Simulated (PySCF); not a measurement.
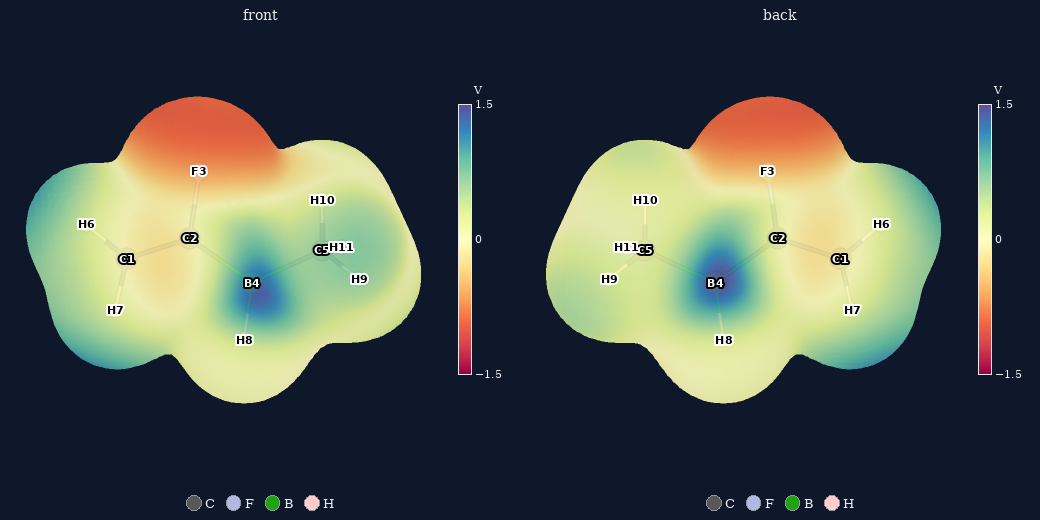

Figure. C3H6BF (SMILES C=C(F)BC). The molecular electrostatic potential painted on the density surface at 0.002 e/bohr³, seen from the front and from behind; the colour scale runs from red (negative) to blue (positive).

Geometry: GFN2-xTB.

The calculation used CAM-B3LYP/def2-SVPD, SCF density, gas phase in PySCF 2.14.0.

```xyz
11

C     2.1364    0.0930   -0.0814
C     0.8662    0.1069    0.3227
F     0.6618    0.3894    1.6444
B    -0.3903   -0.1688   -0.5487
C    -1.8175   -0.0917    0.0885
H     2.9539    0.2909    0.5928
H     2.3753   -0.1212   -1.1059
H    -0.2248   -0.4016   -1.6831
H    -2.5611   -0.7033   -0.4164
H    -1.8285   -0.3316    1.1496
H    -2.1660    0.9408    0.0115
```

Where is the surface potential most negative and most positive?

The most negative region (about −1.0 V) lies over F3, the most positive (about +1.4 V) over B4.

Run time: the TDDFT CAM-B3LYP/def2-SVPD run behind this (11 atoms in its input) took 32 s of wall time on one thread of Arm Neoverse N1, with a peak memory of 0.62 GiB. The host was shared with other jobs, which can slow a run.
